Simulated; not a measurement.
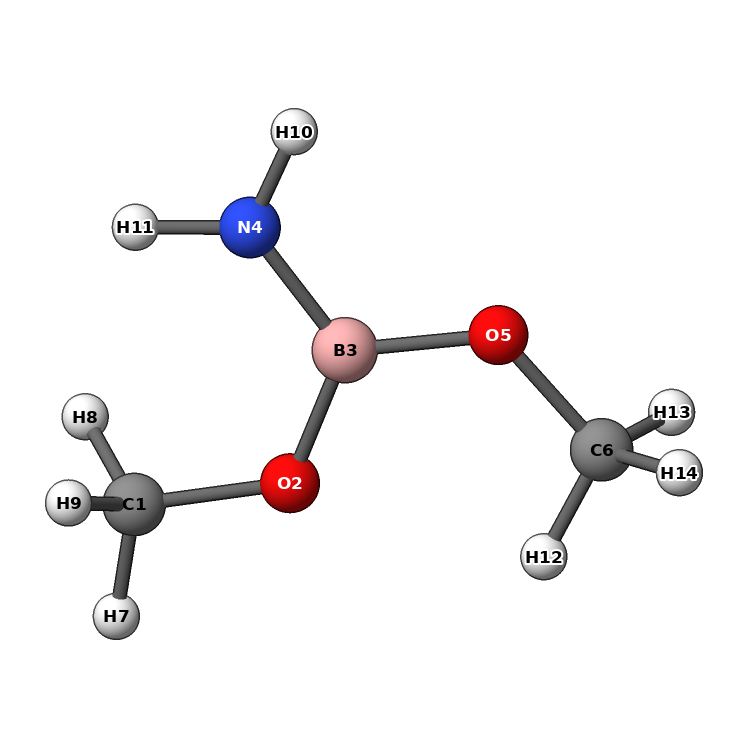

The questions are on Mulliken charges. Computed geometry: PBE-D4/def2-SVP optimisation. No frequency run is at hand to confirm it as a minimum. Level of theory: RKS PBE-D4/def2-SVP.

Question: Which atom carries the highest charge (most positive or least negative)?

Answer: C6 (0.13 e).

Question: And the lowest?

Answer: O2 (−0.24 e).

Give the Mulliken charges atom by atom.

| atom | value (e) |
| --- | --- |
| C1 | 0.12 |
| O2 | −0.24 |
| B3 | −0.05 |
| N4 | −0.11 |
| O5 | −0.23 |
| C6 | 0.13 |
| H7 | 0.03 |
| H8 | 0.02 |
| H9 | 0.02 |
| H10 | 0.12 |
| H11 | 0.11 |
| H12 | 0.03 |
| H13 | 0.02 |
| H14 | 0.03 |

Mulliken values depend strongly on the basis set and can even reverse the polarity of a bond.

A run of the calculation behind this (14 atoms in its input) took 24 s on 8 threads of Arm Neoverse V1. The host was shared with other jobs. The program was a development build.
